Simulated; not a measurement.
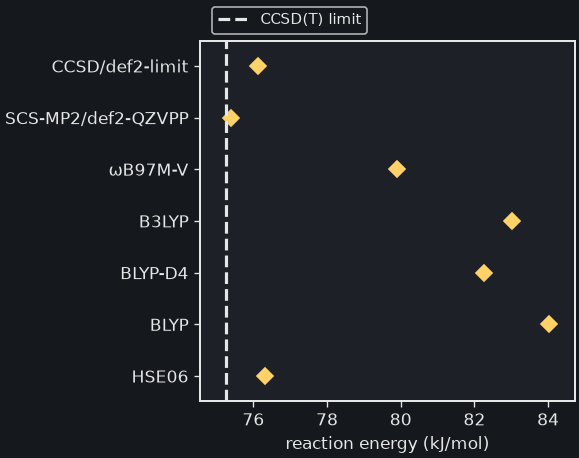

Electronic reaction energy of CH₆BN (BNC) + AlH₃S ([AlH2][SH]) → AlBH₄S (B[S][AlH2]) + CH₅N (CN) (SMILES in brackets) at several levels (functionals in def2-TZVPP unless a basis is named), isolated molecules at PBE0-D4 triple-zeta geometries, minima by their frequencies, no zero-point or thermal terms. The line is frozen-core CCSD(T) at the basis limit (MP2 extrapolated from triple and quadruple zeta, plus CCSD(T) less MP2 in a smaller set). No dispersion term is added to B3LYP, BLYP and HSE06. The distance of SCS-MP2/def2-QZVPP to the limit includes basis error.

**What range do the values span, the line included?**

From 75.3 kJ/mol (CCSD(T) limit) to 84.0 kJ/mol (BLYP).

**Which level comes closest to the line (CCSD(T) limit), and which misses most?**

Closest SCS-MP2/def2-QZVPP (75.4 kJ/mol), against 75.3 kJ/mol; farthest BLYP (84.0 kJ/mol).
